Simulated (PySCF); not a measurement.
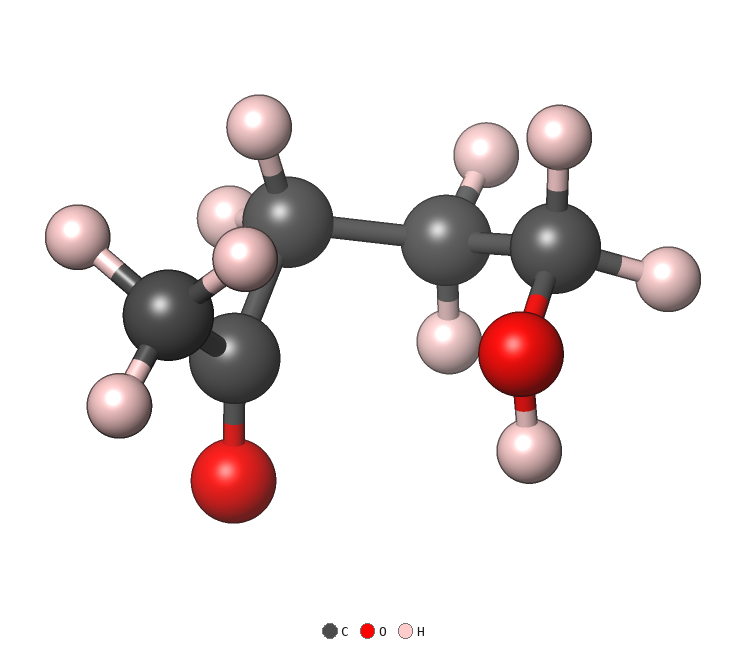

Geometry: a distorted geometry made from a computed GFN2-xTB structure, not a minimum. Level of theory: B3LYP/def2-SVPD, gas phase (PySCF 2.14.0). Excitations: vertical, linear response.

Q: What is the brightest of the 5 lowest singlets?

A: 6.24 eV.

Q: Estimate the HOMO energy (Kohn–Sham orbital).

A: −6.89 eV.

Q: Give the LUMO energy (Kohn–Sham orbital) at this level.

A: −0.66 eV.

Q: Give the mean static polarisability at this level.

A: 68.9 bohr³.

The TDDFT B3LYP/def2-SVPD run behind this (17 atoms in its input) took 66 s of wall time on one thread (processor not recorded).
